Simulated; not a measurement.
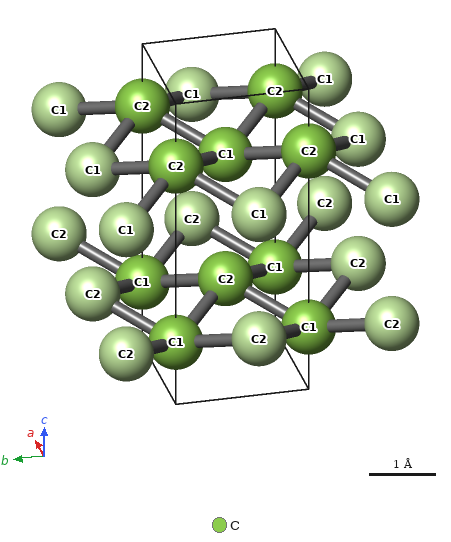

*The structure as given in the input (ball-and-stick view of the cell 2 times as large as that of the calculation, set on its symmetry axes, seen at an oblique angle; neighbours outside the cell are drawn fainter; atoms are numbered from 1 in the order of the input). An atom can appear more than once, as a periodic image.*

Near neighbours in the periodic cell (some may lie outside the picture): C has 4 C at 1.53 Å.

**Run report: C, single-point calculation**

The run: single-point calculation of C (I4/mmm, 2 atoms in the cell). Method and program: DFT PBE, scalar-relativistic, plane waves, PAW, spin-polarised.

The structure was made by a generator, so it may or may not be a known phase. Figures and captions count atoms from 1; the log counts them from 0 in places.

## What the program printed
```
basis.fft_grid_basis auto: the FFT boxes are laid along the combinations [[1, 0, 1], [0, 1, 1], [0, 0, 1]] of the cell's own vectors, 2.075, 2.075 and 2.943 Å long. The dense box has 15×15×20 points. Along the cell's own vectors, as sized, it would have 20×20×20, 1.78 times as many. Of the 16 symmetry operations that the crystal satisfies within crystal.symmetry.tolerance (time reversal apart; of a slab, those that keep its plane) the dense box along the cell's own vectors carries 16, and the one as laid loses 12 of those. basis.fft_grid_basis: typed keeps the cell's own vectors: state it where this run's energies or levels are differenced outside the engine with another run's, or held beside a run that keeps those vectors.
Engine: dft, x86_64-unknown-linux-gnu
Pseudopotentials: kind: paw
Pseudopotential: C, paw, valence charge 4, recommended cutoff 420 eV (normal), C.paw
Functional definition: PBE
  parameter kappa = 0.804
  parameter beta = 0.06672455060314922
  exchange = pbe_x(kappa = kappa, mu = beta*pi^2/3)
  correlation = pbe_c(beta = beta)
Crystal: 2 atoms, lattice volume = 10.987 Å³
Basis set: ecut = 420 eV, 205 PW (Γ), FFT grids on a1+a3, a2+a3, a3, exchange–correlation on 30×30×40 points (8 copies of the dense FFT grid, shifted against one another)
Bands: 9, of which v1, the nominal top of the filled ones, is band 4 counted from 1 (3 counted from 0)
Symmetry: 16 space group operations
Space group: I4/mmm (ITA 139), of the structure as read, at distance tolerance 2.2e-5 Å
Magnetic group: BNS 139.531 (UNI 1191), of the structure as read, at distance tolerance 2.2e-5 Å
k-points: 163 of 1728
Non-local potential: C, projectors of the file, l = 0: 2, l = 1: 2, l = 2: 1
PAW form: soft (Blöchl's): semilocal exchange-correlation on the pseudo side does not see the compensation charge
PAW one-centre angular grid: C, 110 points (default); XC on 64 Gauss nodes
Initial density: superposition of atomic densities (chi_scale 0.1, normalization cell)
Starting moments: Σ|m| = 2 μB on 2 of 2 sites
Initial wavefunctions: pseudopotential atomic-orbital guess
Functional: x = pbe(κ = 0.804, μ = 0.2195149727645171), c = pbe(β = 0.06672455060314922)
SCF iter   1: F=—  HF=-494.801101 eV  |F-HF|=—  |Δ(HF+E_count)|=         —  Δρ=1.17e-1 (↑8.24e-2 ↓1.17e-1)  dr2=1.16e0  dr2_m=7.44e-1  M=0.352 μB ∫|m|=0.352 μB  β_m=0.30  ethr=3.10e-3  ⟨swp⟩=4.5  Hψ=17969  notcnv=0
preconditioner: auto → none  [metal: Δε(μ)=0.009 eV  Ē_g=20.628 eV  σ=0.100 eV  W_gap=0.05  n_scr=2 (ndim 8)  ℏωp=31.7 eV  f_vac=0.000  D(μ)=0.67/eV (n_scr^D=10)  sad-step TF]
SCF iter   2: F=—  HF=-494.976284 eV  |F-HF|=—  |Δ(HF+E_count)|=   1.75e-1  Δρ=9.06e-2 (↑6.21e-2 ↓9.06e-2)  dr2=7.06e-1  dr2_m=4.39e-1  M=0.242 μB ∫|m|=0.242 μB  β_m=0.30  ethr=3.10e-3  ⟨swp⟩=1.9  Hψ=6451  notcnv=0  defer=191
SCF iter   3: F=—  HF=-494.894788 eV  |F-HF|=—  |Δ(HF+E_count)|=   8.15e-2  Δρ=4.78e-2 (↑4.78e-2 ↓4.61e-2)  dr2=1.23e-2  dr2_m=2.14e-1  M=0.227 μB ∫|m|=0.227 μB  β_m=0.30  ethr=3.10e-3  ⟨swp⟩=2.5  Hψ=5730  notcnv=0  defer=203
SCF iter   4: F=—  HF=-494.996974 eV  |F-HF|=—  |Δ(HF+E_count)|=   1.02e-1  Δρ=3.50e-2 (↑3.43e-2 ↓3.50e-2)  dr2=4.45e-3  dr2_m=1.19e-1  M=0.189 μB ∫|m|=0.189 μB  β_m=0.30  ethr=1.53e-4  ⟨swp⟩=1.2  Hψ=4808  notcnv=0  defer=253
SCF iter   5: F=—  HF=-495.052466 eV  |F-HF|=—  |Δ(HF+E_count)|=   5.55e-2  Δρ=2.54e-2 (↑2.54e-2 ↓2.49e-2)  dr2=2.27e-4  dr2_m=6.38e-2  M=0.168 μB ∫|m|=0.168 μB  β_m=0.30  ethr=5.56e-5  ⟨swp⟩=2.8  Hψ=4328  notcnv=0  defer=253
SCF iter   6: F=—  HF=-495.078817 eV  |F-HF|=—  |Δ(HF+E_count)|=   2.64e-2  Δρ=1.95e-2 (↑1.93e-2 ↓1.95e-2)  dr2=1.83e-4  dr2_m=3.80e-2  M=0.135 μB ∫|m|=0.135 μB  β_m=0.30  ethr=2.84e-6  ⟨swp⟩=2.4  Hψ=3996  notcnv=0  defer=253
SCF iter   7: F=—  HF=-495.094192 eV  |F-HF|=—  |Δ(HF+E_count)|=   1.54e-2  Δρ=1.55e-2 (↑1.53e-2 ↓1.55e-2)  dr2=2.67e-4  dr2_m=2.37e-2  M=0.104 μB ∫|m|=0.104 μB  β_m=0.30  ethr=2.28e-6  ⟨swp⟩=2.0  Hψ=3546  notcnv=0  defer=253
Mixer restart at iter 7: flushing history
spin-set hold released at iteration 7 (site moments contracting): the magnetisation degrees of freedom join the quasi-Newton model from the next iteration; the mixer history was flushed
SCF iter   8: F=—  HF=-495.103609 eV  |F-HF|=—  |Δ(HF+E_count)|=   9.42e-3  Δρ=1.23e-2 (↑1.21e-2 ↓1.23e-2)  dr2=1.95e-4  dr2_m=1.49e-2  M=0.080 μB ∫|m|=0.080 μB  β_m=0.56  ethr=2.28e-6  ⟨swp⟩=2.1  Hψ=3722  notcnv=0  defer=253
SCF iter   9: F=—  HF=-495.118554 eV  |F-HF|=—  |Δ(HF+E_count)|=   1.49e-2  Δρ=1.41e-3 (↑1.41e-3 ↓1.31e-3)  dr2=9.97e-6  dr2_m=1.85e-4  M=0.008 μB ∫|m|=0.009 μB  β_m=0.68  ethr=2.28e-6  ⟨swp⟩=2.0  Hψ=4004  notcnv=0  defer=253
SCF iter  10: F=—  HF=-495.118719 eV  |F-HF|=—  |Δ(HF+E_count)|=   1.65e-4  Δρ=2.67e-4 (↑2.60e-4 ↓2.67e-4)  dr2=2.92e-7  dr2_m=6.92e-6  M=0.000 μB ∫|m|=0.001 μB  β_m=0.83  ethr=1.25e-7  ⟨swp⟩=2.0  Hψ=4138  notcnv=0  defer=251
SCF iter  11: F=—  HF=-495.118728 eV  |F-HF|=—  |Δ(HF+E_count)|=   9.11e-6  Δρ=4.81e-5 (↑4.81e-5 ↓4.40e-5)  dr2=1.77e-8  dr2_m=2.07e-7  M=0.000 μB ∫|m|=0.000 μB  β_m=0.90  ethr=1.25e-9  ⟨swp⟩=9.1  Hψ=16812  notcnv=0
iter 12 did not close the SCF: its close was put off for a magnetic moment that had not settled (scf_convergence_deferred on its scf_iter line)
SCF iter  12: F=-495.118728 eV  HF=-495.118728 eV  |F-HF|=2.88e-9  |Δ(HF+E_count)|=   3.20e-7  Δρ=6.32e-6 (↑4.59e-6 ↓6.32e-6)  dr2=6.45e-9  dr2_m=1.33e-9  M=-0.000 μB ∫|m|=0.000 μB  β_m=0.88  ethr=2.22e-10  ⟨swp⟩=5.1  Hψ=13984  notcnv=0
iter 13 did not close the SCF: its close was put off for a magnetic moment that had not settled (scf_convergence_deferred on its scf_iter line)
SCF iter  13: F=-495.118728 eV  HF=-495.118728 eV  |F-HF|=4.78e-11  |Δ(HF+E_count)|=  8.61e-10  Δρ=1.86e-6 (↑1.86e-6 ↓1.38e-6)  dr2=3.52e-10  dr2_m=1.84e-10  M=0.000 μB ∫|m|=0.000 μB  β_m=0.93  ethr=8.06e-11  ⟨swp⟩=1.5  Hψ=8227  notcnv=0
SCF iter  14: F=-495.118728 eV  HF=-495.118728 eV  |F-HF|=3.35e-12  |Δ(HF+E_count)|=  1.07e-10  Δρ=2.74e-7 (↑2.74e-7 ↓2.48e-7)  dr2=4.26e-12  dr2_m=5.38e-12  M=-0.000 μB ∫|m|=0.000 μB  ethr=4.40e-12  ⟨swp⟩=1.0  Hψ=8069  notcnv=0
WARN: the starting moments were not kept: the SCF closed with an absolute magnetisation of 9.2e-7 μB, where they sum to 2 μB in size (2 sites). That is at most 0.1 of that sum. Measured as dr2_m measures the in/out step, that magnetisation stands 5.3e-13 eV from none, at or under the dr2_threshold of 1.0e-7 eV: it is no larger than a step whose dr2_m would equal this threshold. The system may hold no moment; this SCF shows only that its start led to no more than that. To try another start: raise the starting moments (crystal.atoms[].spin, magnetization.per_species, magnetization.initial_magnetization, or on a non-collinear deck that types none of these the spinor_matrix: blocks that start its atoms; where the total moment is fixed, keep their sum and leave initial_magnetization as it is; typed ones take the place of any that the run laid by itself, positive ones on a crystal's lanthanoids without a Hubbard term where scf.initial_density.shell_occupations: [] is typed) or, if the notice of its spin-set hold's release reads "site moments contracting" or "site moments show no strong build", lengthen the hold (scf.mixing.spin_hold: { on: { confirm: 4 } }). Each may lead to a state that holds a moment. A second SCF, from the converged charge density, with the starting moments and any scf.initial_density.shell_occupations laid on it anew, would have followed, and was not run: the deck does not ask for one (magnetization.retry_lost_moments is false, the default). To let it run, set magnetization.retry_lost_moments: true and run the deck again, where that key's refused combinations let it; where memory then withholds it, that run's warning says so.
SCF 1 converged in 14 iterations: F = -495.118728 eV  dr2 = 4.26e-12
  greatest PAW one-centre occupation: 0.692 electrons in one spin orbital (limit 2), on the C atom at site 1 (counted from 0), in its partial waves of l = 0
```

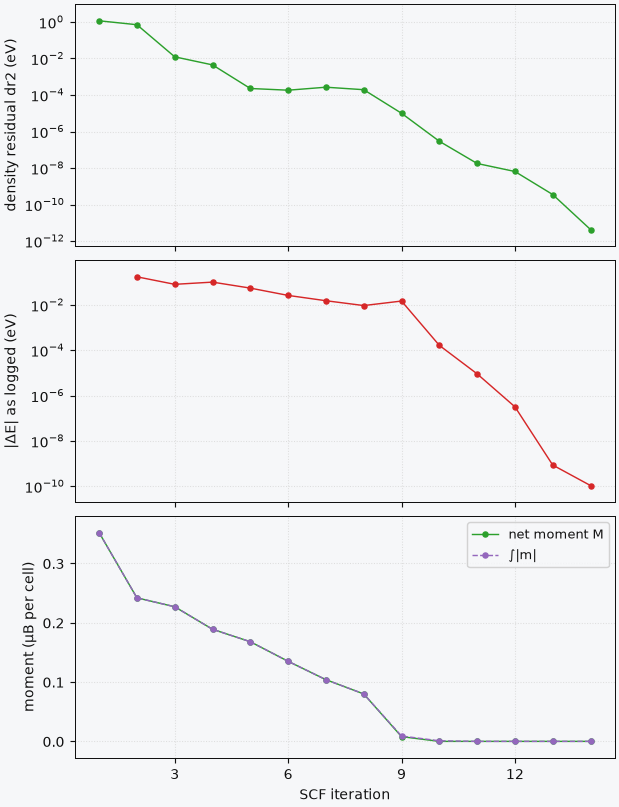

*Convergence of the self-consistent field: density residual dr2, size of the energy change and magnetic moment against the SCF iteration.*

The residual falls almost steadily, with no more than small rises. The net moment goes from 0.4 to 0.0 μB per cell, and ∫|m| falls to zero.

```
SCF converged after 14 iterations
Magnetization: -0.0000 μB (4.0000 up, 4.0000 down)
Absolute magnetization: 0.0000 μB (∫|ρ↑−ρ↓|, with the PAW one-centre terms)
Spin contamination: 0.0000 ħ² per cell (⟨S²⟩ above its minimum at these occupations)
Per-site moments (μB) at R_I (Å): [(-6.973445938207961e-8, 0.6320213750816328), (-6.973445937501152e-8, 0.6320213750816328)]
Free energy (F): -495.118728 eV
Harris-Foulkes:  -495.118728 eV  (|F-HF|=3.35e-12)
Internal energy: -495.116104 eV  (E = F + TS)
E sigma→0 (E₀):  -495.117416 eV
Entropy (-TS):   -0.002625 eV (-1.312 meV/atom)
Fermi energy:    14.259279 eV
--- Per-component energies (eV) ---
  E_band       = 39.760696
  E_kinetic    = 187.995270
  E_local      = -136.756512  (includes V_loc(G=0)·N_el)
  E_nonlocal   = 56.632965
  E_hartree    = 33.525378
  E_xc         = -98.689869
  E_vxc        = -122.614412  (∫ρ·V_xc dr)
  E_paw        = -197.874809  (= ΣΔE_a)
  E_vpaw       = -12.547406  (= ΣTr[D̂ρ^β])
  E_aug_tail   = 0.000015  (compensation charges beyond the density's cutoff)
  E_ewald      = -339.948542
  E_smearing   = -0.002625  (= −TS)
  E_closure    = 0.000000  (closes the sum)
  Σ components = -495.118728   (vs F -495.118728, Δ=0.00e0)
--- Forces (eV/Å), atoms counted from 1 ---
  atom   1  C      0.00000000     0.00000000    -0.30593398
  atom   2  C     -0.00000000     0.00000000     0.30593398
  max |Σ_I F_I| component: 1.39e-17 eV/Å
--- Stress (GPa, compression-positive) ---
      183.695042      -0.000000       0.000000
       -0.000000     183.695042       0.000000
        0.000000      -0.000000     -64.424723
  P = ⅓ Tr σ = 100.9885 GPa (1009.885 kbar)
--- Band table (eV; the first three rows and the last of 326) ---
  k-point 0 ↑: bands = ["-9.1587", "9.5311", "12.3591", "12.3591", "13.9493", "28.3136", "29.3935", "29.3935", "30.4954"]
  k-point 1 ↑: bands = ["-8.7878", "9.7715", "11.1765", "12.2499", "14.0050", "27.7318", "28.4997", "28.9491", "30.9339"]
  k-point 2 ↑: bands = ["-7.6794", "8.6997", "10.2012", "12.3340", "14.0276", "25.5548", "26.3547", "27.7463", "30.5572"]
  k-point 162 ↓: bands = ["-7.2889", "1.0827", "11.7474", "11.7474", "24.7189", "25.8436", "28.5582", "31.4668", "31.4668"]
--- Löwdin populations: 2 sites ---
  site symbol       q [e]    m [muB]
     0      C      3.9693    -0.0000
     1      C      3.9693    -0.0000
  spilling = 0.007671 (of n_electrons = 8.000000)
```

## File populations.tsv
```
# site	symbol	l	j	q_up	q_dn
# orbitals = lowdin
# n_electrons = 8.000000
# spilling = 0.007671
0	C	0_2S	-	0.534841	0.534841
0	C	1_2P	-	1.449816	1.449816
1	C	0_2S	-	0.534841	0.534841
1	C	1_2P	-	1.449816	1.449816
```

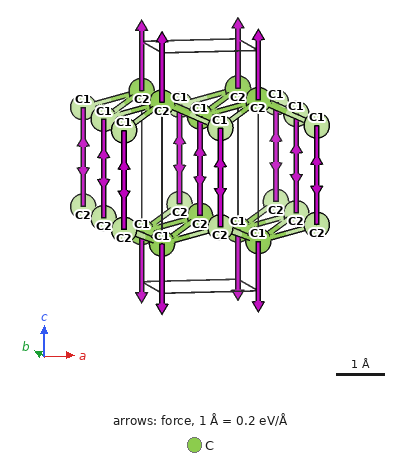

*Forces on the atoms as pink arrows (ball-and-stick view of the cell 2 times as large as that of the calculation, set on its symmetry axes, seen slightly off an axis; neighbours outside the cell are drawn fainter; atoms are numbered from 1 in the order of the input).*

The largest act on C1, C2 (0.31 eV/Å). The geometry is not a stationary point of this energy.

This output came from the following input.

## The input
```yaml
crystal:
  lattice:
    - [-1.03756317, 1.03756317, 2.55143348]
    - [1.03756317, -1.03756317, 2.55143348]
    - [1.03756317, 1.03756317, -2.55143348]
  atoms:
    - { symbol: C, position: [0.20678916, 0.20678916, 0.0], spin: 1.0 }
    - { symbol: C, position: [0.79321084, 0.79321084, 0.0], spin: 1.0 }
basis:
  ecutwfc: 420
kpoints:
  mp_grid: { grid: [12, 12, 12] }
hamiltonian:
  xc: pbe
scf:
  occupations: { method: gaussian, width: 0.1 }
  lower_state_search: "off"
output:
  forces: true
  stress: true
  eigenvalues: true
  populations: true
magnetization:
  spin_polarized: true
```

Run as:
```bash
dft run input.yaml --threads 1 --pin off --max-ram 2560MiB --backend cpu --events-out ev --progress --plain --runs-dir out
```

## Key numbers

```json
{"quantity": "outcome", "value": "converged"}
{"quantity": "space group (tolerance 0.01 Å)", "value": "I4/mmm (139)"}
{"quantity": "electrons treated", "value": "8"}
{"quantity": "free energy", "value": "−495.1187 eV"}
{"quantity": "Fermi energy", "value": "14.259 eV"}
{"quantity": "gap on the k-point mesh", "value": "none (metallic)"}
{"quantity": "net moment of the cell", "value": "0.00 μB"}
{"quantity": "integrated absolute moment", "value": "0.00 μB"}
{"quantity": "pressure", "value": "100.99 GPa"}
{"quantity": "largest force (length of the vector)", "value": "0.306 eV/Å"}
{"quantity": "hardware", "value": "1 thread of Intel Xeon @ 2.50GHz (Skylake/Cascade Lake), 189 GiB of memory available, shared host"}
{"quantity": "wall time", "value": "11 s"}
{"quantity": "peak memory", "value": "0.3 GiB"}
```

## Remarks

The program warns: some starting moments were not kept.
